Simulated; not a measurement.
# From contact to tunnelling in a linear Rb chain, part 2 of 4

Wanted: the passage from contact to tunnelling in a linear Rb chain.

DFT PBE, plane waves, PAW; relaxation of a chain's period (the session's first sound run).

So far. Step 2 (Relaxation of atoms and period): The cell's length comes to 4.518 Å with no moment.

## (3) The wire at its relaxed period

This step: DFT PBE, plane waves, PAW; channels and complex bands of a perfect chain.

At the relaxed period the Bloch states of the perfect chain are found at each energy: those that move forward count the open channels, and those that decay describe how a disturbance dies away inside the wire itself. An energy step of 0.035 eV is under the 0.039 eV that the program asks for its thermal average at 300 K.

File input.yaml:

```yaml
crystal:
  lattice:
    - [12.0, 0.0, 0.0]
    - [0.0, 12.0, 0.0]
    - [0.0, 0.0, 4.5182638955]
  atoms:
    - { symbol: Rb, position: [0.5, 0.5, 0.0] }
kpoints:
  mp_grid: { grid: [1, 1, 18] }
scf:
  occupations: { method: fermi_dirac, width: 0.05 }
hamiltonian:
  xc: pbe
output:
  transmission:
    e_range: [-2, 2]
    de: 0.035
    kmesh: [1, 1]
    reduced_basis: true
    leads: [[0, 0]]
```

Started as:

```console
$ dft run input.yaml --threads 8 --pin off --max-ram 16384MiB --backend cpu --events-out ev --progress --plain --runs-dir out
```

Numbers of over 12 decimals in the logs are rounded to 6 here.

Output:

```text
[...]
Crystal: 1 atoms, lattice volume = 650.630 Å³
Basis set: ecut = 420 eV, 12767 PW (Γ)
Bands: 9, of which v1, the nominal top of the filled ones, is band 5 counted from 1 (4 counted from 0)
Symmetry: 16 space group operations
[...]
k-points: 10 of 18
[...]
SCF iter   1: F=—  HF=-3266.943469 eV  |F-HF|=—  |Δ(HF+E_count)|=         —  Δρ=1.68e-4  dr2=7.96e-4  ethr=1.77e-3  ⟨swp⟩=8.1  Hψ=795  notcnv=0
[...]
SCF iter   6: F=-3266.945302 eV  HF=-3266.945302 eV  |F-HF|=1.12e-9  |Δ(HF+E_count)|=   3.16e-8  Δρ=2.00e-7  dr2=6.22e-10  ethr=1.83e-10  ⟨swp⟩=3.2  Hψ=458  notcnv=0
SCF 1 converged in 6 iterations: F = -3266.945302 eV  dr2 = 6.22e-10
[...]
transmission: 6 of 36 steps passed
transmission: 12 of 36 steps passed
[...]
transmission: 36 of 36 steps passed
SCF converged after 6 iterations
Free energy (F): -3266.945302 eV
[...]
Internal energy: -3266.939419 eV  (E = F + TS)
E sigma→0 (E₀):  -3266.942361 eV
Entropy (-TS):   -0.005883 eV (-5.883 meV/atom)
Fermi energy:    -1.690069 eV
[...]
--- Band table (eV; the first three rows and the last of 10) ---
[...]
--- Transmission ---
  basis      : 1265 plane waves across, 6 finite elements along
  points     : 1, standing for a mesh of 1 x 1
  filling    : by the input's occupations and mesh, since the crystals that have channels conduct as metals do. If one of these is a semiconductor, that mesh has misplaced its level
  energies   : 115 from -2.000000 to 1.990000 eV about the Fermi level, 0.035000 eV apart; the leads are filled to 0.000000 eV, and channels, transmission and decay are at -0.005000 eV
  crystal 0  : Rb1, at the sites [0, 0], period 4.5183 Å: whole cells are its period
    offset         : up to 0.0000 Å between an atom of the period and one for which it stands
    filled         : 5.3 meV over the level at which it is neutral
    channels       : 1.000000e0 a spin
    conductance    : 5.3806e13 S/m² at 300 K; may be off by some 0.0 % by where its bands' edges are placed, 0.0 % from the distance to neutral
```

Run time: 29 s. Hardware: 8 threads of Arm Neoverse V2, shared host; peak memory 1.3 GiB.

This step gave:

* energy at zero smearing: -3266.9424 eV
* channels at the energy nearest the Fermi level, one spin: 1
* conductance of the lead as this run defines it: 1.0000 G₀
* band gap: 0 eV

Table of open channels of the lead, one spin by energy, zero at the Fermi level:

| energy (eV) | open channels of the lead, one spin |
| --- | --- |
| -0.985 | 0 |
| -0.495 | 1 |
| -0.005 | 1 |
| 0.485 | 1 |
| 1.010 | 1 |
| 1.500 | 2 |

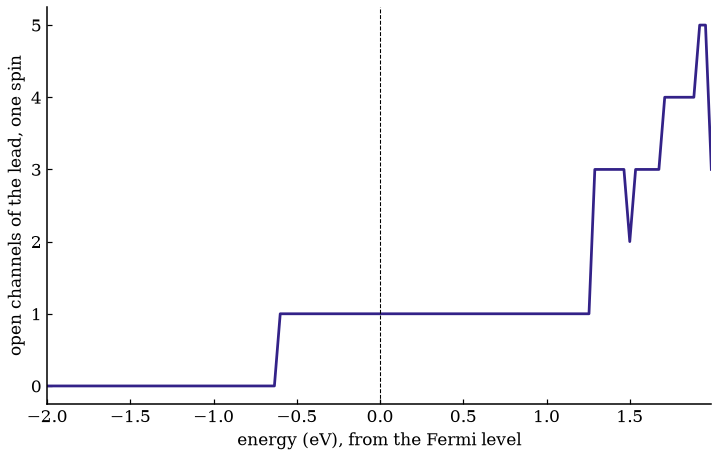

Open channels of the lead, one spin, plotted against energy.

The slowest values at each energy, most degenerate partners merged, listed up to 1.5 1/Å. The Im kz of the slowest decaying states by energy, zero at the Fermi level:

| energy (eV) | decay 1 (Å⁻¹) | decay 2 (Å⁻¹) | decay 3 (Å⁻¹) | decay 4 (Å⁻¹) |
| --- | --- | --- | --- | --- |
| -2.000 | 0.477 | 0.884 | 0.983 | 1.00 |
| -1.510 | 0.393 | 0.819 | 0.930 | 0.945 |
| -0.985 | 0.259 | 0.745 | 0.846 | 0.880 |
| -0.495 | 0.671 | 0.756 | 0.802 | 0.856 |
| -0.005 | 0.591 | 0.652 | 0.717 | 0.787 |
| 0.485 | 0.500 | 0.521 | 0.619 | 0.698 |
| 1.010 | 0.308 | 0.378 | 0.493 | 0.588 |
| 1.500 | 0.00431 | 0.202 | 0.333 | 0.459 |

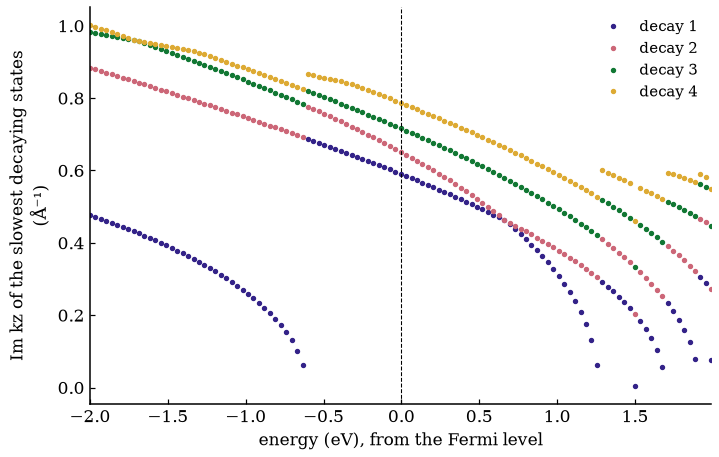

Im kz of the slowest decaying states, plotted against energy.

By hand: the program gives 5.3806 × 10^13 S/m² over the cell's cross-section of 144.00 Å² = 1.440 × 10^-18 m², so one cell conducts 7.748 × 10^-5 S. Divided by G0 = 2e²/h = 7.748 × 10^-5 S this is 1.00 G0, a resistance of 12.9 kΩ.

At the computed energy nearest the Fermi level there are 1 channel a spin, and the thermal average gives 1.000 G₀.

## (4) Transmission, stretch of the bond -0.2 Å

This step: DFT PBE, plane waves, PAW; transmission of a junction in a chain.

System of this step: linear Rb chain. The cell holds 12 atoms: 12 Rb. Cell: a = 12.000 Å, b = 12.000 Å, c = 54.019 Å, α = 90.0°, β = 90.0°, γ = 90.0°. Vacuum lies along a and b. The structure's axis is c.

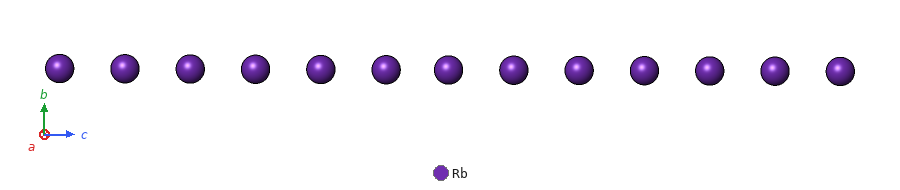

The cell of this step (rubidium purple). Some periodic images of atoms are drawn too.

The cell is now read as a scatterer between two semi-infinite leads, named by two sites one period apart. The scattering states in its self-consistent potential are matched to the leads' states at each energy. One point across is taken, as for a wire in vacuum.

File input.yaml:

```yaml
crystal:
  lattice:
    - [12.0, 0.0, 0.0]
    - [0.0, 12.0, 0.0]
    - [0.0, 0.0, 54.019166746]
  atoms:
    - { symbol: Rb, position: [0.5, 0.5, 0.0] }
    - { symbol: Rb, position: [0.5, 0.5, 0.083641866] }
    - { symbol: Rb, position: [0.5, 0.5, 0.167283732] }
    - { symbol: Rb, position: [0.5, 0.5, 0.250925597] }
    - { symbol: Rb, position: [0.5, 0.5, 0.334567463] }
    - { symbol: Rb, position: [0.5, 0.5, 0.418209329] }
    - { symbol: Rb, position: [0.5, 0.5, 0.498148805] }
    - { symbol: Rb, position: [0.5, 0.5, 0.581790671] }
    - { symbol: Rb, position: [0.5, 0.5, 0.665432537] }
    - { symbol: Rb, position: [0.5, 0.5, 0.749074403] }
    - { symbol: Rb, position: [0.5, 0.5, 0.832716268] }
    - { symbol: Rb, position: [0.5, 0.5, 0.916358134] }
kpoints:
  mp_grid: { grid: [1, 1, 3] }
scf:
  occupations: { method: fermi_dirac, width: 0.05 }
hamiltonian:
  xc: pbe
output:
  transmission:
    e_range: [-2, 2]
    de: 0.035
    kmesh: [1, 1]
    reduced_basis: true
    leads: [[11, 0]]
  dos: { projected: true, e_range: [-4, 3] }
  write_potential: true
  write_density: true
  volumetric_format: npy
```

Output:

```text
[...]
Crystal: 12 atoms, lattice volume = 7778.760 Å³
Basis set: ecut = 420 eV, 152029 PW (Γ)
Bands: 66, of which v1, the nominal top of the filled ones, is band 54 counted from 1 (53 counted from 0)
Symmetry: 16 space group operations
[...]
k-points: 2 of 3
[...]
SCF iter   1: F=—  HF=-39203.317117 eV  |F-HF|=—  |Δ(HF+E_count)|=         —  Δρ=1.98e-4  dr2=1.37e-2  ethr=1.77e-3  ⟨swp⟩=11.0  Hψ=579  notcnv=0
[...]
SCF iter   7: F=-39203.331461 eV  HF=-39203.331461 eV  |F-HF|=6.19e-9  |Δ(HF+E_count)|=   2.35e-8  Δρ=2.66e-7  dr2=1.19e-8  ethr=9.26e-11  ⟨swp⟩=81.0  Hψ=1021  notcnv=0
SCF 1 converged in 7 iterations: F = -39203.331461 eV  dr2 = 1.19e-8
[...]
transmission: 67 of 402 steps passed
transmission: 134 of 402 steps passed
[...]
transmission: 402 of 402 steps passed
WARN: The output density's exchange-correlation potential varies sharply where the density is thin. Do not read a vacuum level from v_tot or v_xc, or from such a field of the output density. On a cell that repeats whose density bears no net charge and no dipole along the vacuum's axis use v_es (v_loc + v_h of the components); under efield.dipole_correction with no amplitude use v_es + v_field, which holds any externa [...]
SCF converged after 7 iterations
Free energy (F): -39203.331461 eV
[...]
Internal energy: -39203.245228 eV  (E = F + TS)
E sigma→0 (E₀):  -39203.288344 eV
Entropy (-TS):   -0.086233 eV (-7.186 meV/atom)
Fermi energy:    -1.690324 eV
[...]
--- Band table (eV) ---
  k-point 0: bands = [... 50 lower, -2.2299, -2.0290, -2.0214, -1.6958, -1.6904, -1.2608, -1.2558, -0.7427, ... 8 higher]
  k-point 1: bands = [... 50 lower, -2.1797, -2.1093, -1.9272, -1.8162, -1.5586, -1.4133, -1.0941, -0.9217, ... 8 higher]
--- Transmission ---
  basis      : 1265 plane waves across, 67 finite elements along
  points     : 1, standing for a mesh of 1 x 1
[...]
crystal 0  : Rb1, at the sites [11, 0], period 4.5183 Å, over 54.22 Å; its Hamiltonian steps by up to 0.3 meV
[...]
filled         : 2.1 meV over the level at which it is neutral
    channels       : 1.000000e0 a spin
[...]
junction   : crystal 0 to crystal 0, -2.26 to 47.24 Å
    transmission   : 9.980520e-1 a spin
    error estimate : 1.691312e-4 a spin from the reduction of the transverse basis, at the most 8.166725e-3 at 1.955000 eV
    conductance    : 5.3700e13 S/m² at 300 K (5.3700e13 on every other energy)
    error estimate : 0.0 % from the energy spacing and 0.0 % from band edges of the leads and from resonances (wavevectors taken as independent; lower de), 0.0 % from the reduction of the transverse basis, 0.0 % from the steps of its leads' Hamiltonians or their offsets (lay more layers), 0.0 % from the distance to neutral
    resistance     : 3.7052e-5 Ω µm² beyond half of each lead's own
```

It took 4 min on 8 threads; peak memory 6.3 GiB.

This step gave:

| Quantity | Value |
| --- | --- |
| energy at zero smearing | -39203.2883 eV |
| transmission at the energy nearest the Fermi level, one spin | 0.9981 |
| step of the lead's Hamiltonian | 0.3 meV |
| conductance of the junction | 0.9980 G₀ |

Transmission, one spin against energy, zero at the Fermi level:

| energy (eV) | transmission, one spin |
| --- | --- |
| -2.0000 | 0 |
| -1.7550 | 0 |
| -1.5100 | 0 |
| -1.2650 | 0 |
| -0.9850 | 0 |
| -0.7400 | 0 |
| -0.4950 | 0.976 |
| -0.2500 | 0.995 |
| -0.0050 | 0.998 |
| 0.2400 | 0.998 |
| 0.4850 | 0.999 |
| 0.7650 | 1.000 |
| 1.0100 | 1.000 |
| 1.2550 | 1.000 |
| 1.4650 | 2.96 |
| 1.5000 | 1.97 |
| 1.7450 | 3.96 |
| 1.9200 | 4.70 |

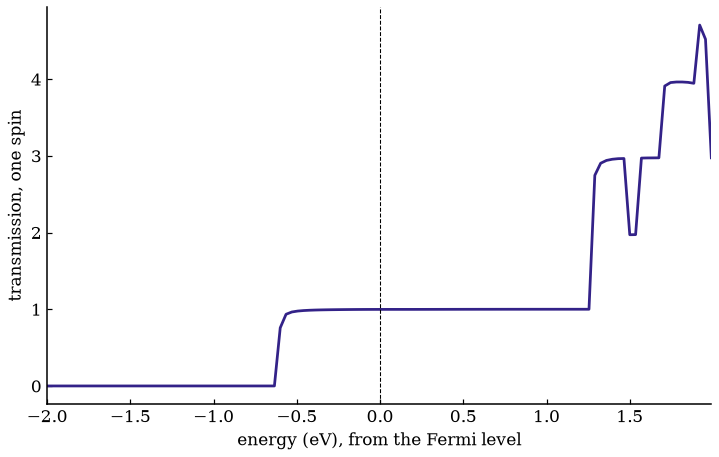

Transmission, one spin, plotted against energy.

Open channels of the lead, one spin against energy, zero at the Fermi level:

| energy (eV) | open channels of the lead, one spin |
| --- | --- |
| -0.7400 | 0 |
| -0.4950 | 1 |
| -0.2500 | 1 |
| -0.0050 | 1 |
| 0.2400 | 1 |
| 0.4850 | 1 |
| 0.7650 | 1 |
| 1.0100 | 1 |
| 1.2550 | 1 |
| 1.5000 | 2 |
| 1.7450 | 4 |

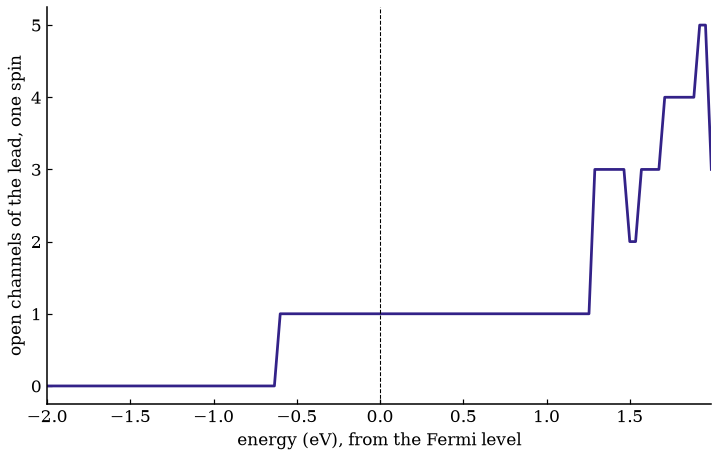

Open channels of the lead, one spin, plotted against energy.

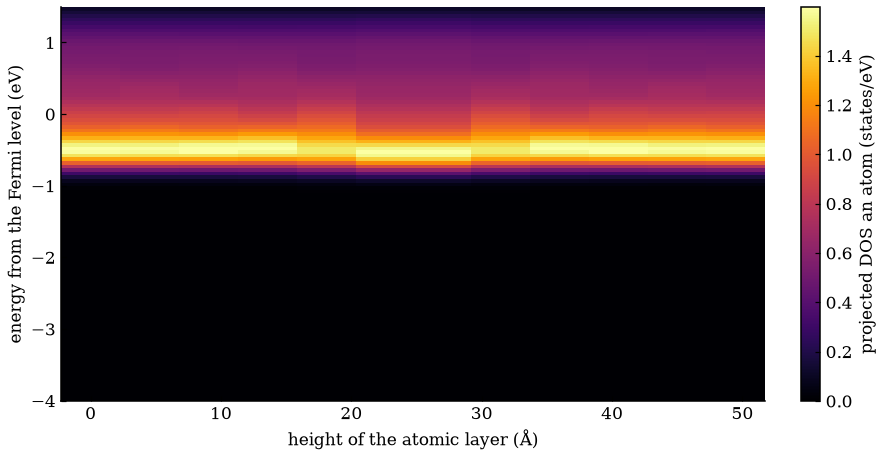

Projected DOS an atom over height of the atomic layer and energy from the Fermi level. Layers: Rb Rb Rb Rb Rb Rb Rb Rb Rb Rb Rb Rb (hydrogen named only where alone); broadened by a Gaussian of 0.15 eV, since few k-points sample the long cell.

By hand: the program gives 5.3700 × 10^13 S/m² over the cell's cross-section of 144.00 Å² = 1.440 × 10^-18 m², so one cell conducts 7.733 × 10^-5 S. Divided by G0 = 2e²/h = 7.748 × 10^-5 S this is 0.998 G0, a resistance of 12.9 kΩ.

The conductance is 0.998 G₀, with 1 channel a spin open in the lead. The lead's Hamiltonian steps by 0.3 meV, which the program lets pass, though it counts in the error estimate.

## (5) Transmission between the leads, stretch of the bond 0.3 Å

The bond is now opened by 0.3 Å, the other bonds kept.

The cell differs from the one that the last finished run ended in (c 54.019 → 54.519 Å).

input.yaml, the sections that differ from step 4:

```yaml
crystal:
  lattice:
    - [12.0, 0.0, 0.0]
    - [0.0, 12.0, 0.0]
    - [0.0, 0.0, 54.519166746]
  atoms:
    - { symbol: Rb, position: [0.5, 0.5, 0.0] }
    - { symbol: Rb, position: [0.5, 0.5, 0.082874779] }
    - { symbol: Rb, position: [0.5, 0.5, 0.165749558] }
    - { symbol: Rb, position: [0.5, 0.5, 0.248624337] }
    - { symbol: Rb, position: [0.5, 0.5, 0.331499116] }
    - { symbol: Rb, position: [0.5, 0.5, 0.414373895] }
    - { symbol: Rb, position: [0.5, 0.5, 0.502751326] }
    - { symbol: Rb, position: [0.5, 0.5, 0.585626105] }
    - { symbol: Rb, position: [0.5, 0.5, 0.668500884] }
    - { symbol: Rb, position: [0.5, 0.5, 0.751375663] }
    - { symbol: Rb, position: [0.5, 0.5, 0.834250442] }
    - { symbol: Rb, position: [0.5, 0.5, 0.917125221] }
# kpoints, scf, hamiltonian, output: as in step 4
```

Output:

```text
[...]
Crystal: 12 atoms, lattice volume = 7850.760 Å³
Basis set: ecut = 420 eV, 153327 PW (Γ)
Bands: 66, of which v1, the nominal top of the filled ones, is band 54 counted from 1 (53 counted from 0)
Symmetry: 16 space group operations
[...]
k-points: 2 of 3
[...]
SCF iter   1: F=—  HF=-39203.313498 eV  |F-HF|=—  |Δ(HF+E_count)|=         —  Δρ=1.95e-4  dr2=1.31e-2  ethr=1.77e-3  ⟨swp⟩=12.0  Hψ=586  notcnv=0
[...]
SCF iter   7: F=-39203.328265 eV  HF=-39203.328265 eV  |F-HF|=8.67e-9  |Δ(HF+E_count)|=   1.14e-7  Δρ=3.83e-7  dr2=1.27e-8  ethr=9.26e-11  ⟨swp⟩=89.0  Hψ=980  notcnv=0
SCF 1 converged in 7 iterations: F = -39203.328265 eV  dr2 = 1.27e-8
[...]
transmission: 68 of 408 steps passed
transmission: 136 of 408 steps passed
[...]
transmission: 408 of 408 steps passed
[...]
SCF converged after 7 iterations
Free energy (F): -39203.328265 eV
[...]
Internal energy: -39203.240323 eV  (E = F + TS)
E sigma→0 (E₀):  -39203.284294 eV
Entropy (-TS):   -0.087942 eV (-7.329 meV/atom)
Fermi energy:    -1.698058 eV
[...]
--- Band table (eV) ---
  k-point 0: bands = [... 50 lower, -2.2243, -2.0322, -2.0201, -1.7056, -1.6963, -1.2788, -1.2696, -0.7685, ... 8 higher]
  k-point 1: bands = [... 50 lower, -2.1775, -2.1083, -1.9304, -1.8214, -1.5691, -1.4264, -1.1129, -0.9433, ... 8 higher]
--- Transmission ---
  basis      : 1265 plane waves across, 68 finite elements along
  points     : 1, standing for a mesh of 1 x 1
[...]
filled         : 2.0 meV over the level at which it is neutral
    channels       : 1.000000e0 a spin
[...]
junction   : crystal 0 to crystal 0, -2.26 to 47.74 Å
    transmission   : 9.941486e-1 a spin
[...]
conductance    : 5.3485e13 S/m² at 300 K (5.3485e13 on every other energy)
[...]
resistance     : 1.1183e-4 Ω µm² beyond half of each lead's own
```

Elapsed: 4.4 min, on 8 threads; peak memory 6.3 GiB; 10 min of CPU time.

Numbers from this step:

```
energy at zero smearing                                      : -39203.2843 eV
transmission at the energy nearest the Fermi level, one spin : 0.9941
conductance of the junction                                  : 0.9940 G₀
```

Transmission, one spin against energy, zero at the Fermi level:

| energy (eV) | transmission, one spin |
| --- | --- |
| -2.000 | 0 |
| -1.790 | 0 |
| -1.615 | 0 |
| -1.405 | 0 |
| -1.195 | 0 |
| -0.985 | 0 |
| -0.810 | 0 |
| -0.600 | 0.537 |
| -0.390 | 0.972 |
| -0.215 | 0.988 |
| -0.005 | 0.994 |
| 0.205 | 0.994 |
| 0.415 | 0.996 |
| 0.590 | 0.998 |
| 0.800 | 0.999 |
| 1.010 | 1.000 |
| 1.185 | 1.000 |
| 1.395 | 2.91 |
| 1.465 | 2.93 |
| 1.605 | 2.94 |
| 1.815 | 3.94 |
| 1.920 | 4.59 |

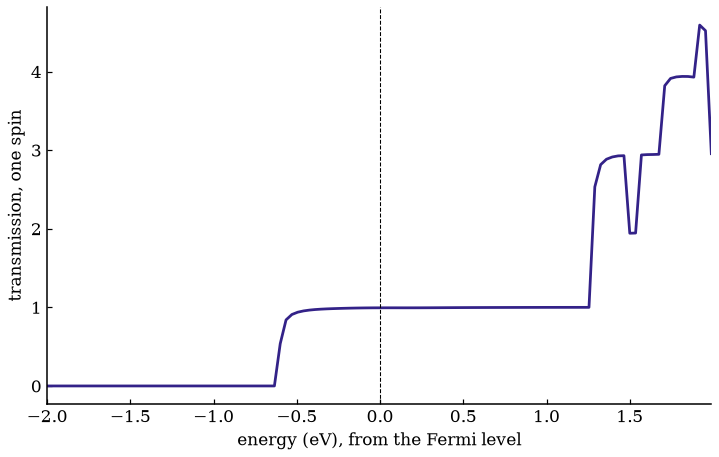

Transmission, one spin, plotted against energy.

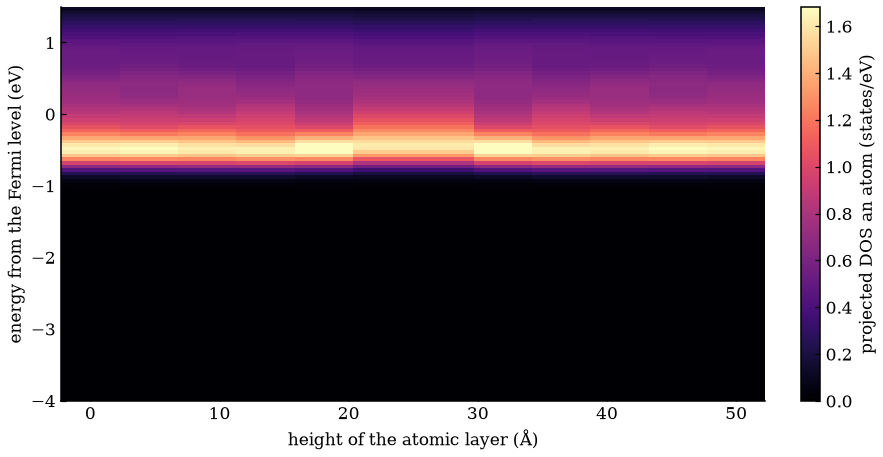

Projected DOS an atom over height of the atomic layer and energy from the Fermi level. Layers: Rb Rb Rb Rb Rb Rb Rb Rb Rb Rb Rb Rb (hydrogen named only where alone); broadened by a Gaussian of 0.15 eV, since few k-points sample the long cell.

The conductance is 0.994 G₀, with 1 channel a spin open in the lead. The conductance is 1.00 times that of the last run that gave one. The lead's Hamiltonian steps by 0.3 meV, which the program lets pass, though it counts in the error estimate.

(Part 2 of 4 ends here.)

[Logs are printed without paths, hosts, clocks, repeated set-up lines and the standing remarks that a program may print on its own settings, such as how far it seeks lower states.]

[Hosts, paths, dates, database ids (printed as entryN), source tags and the programs' standing remarks are cut or masked in the printed files.]
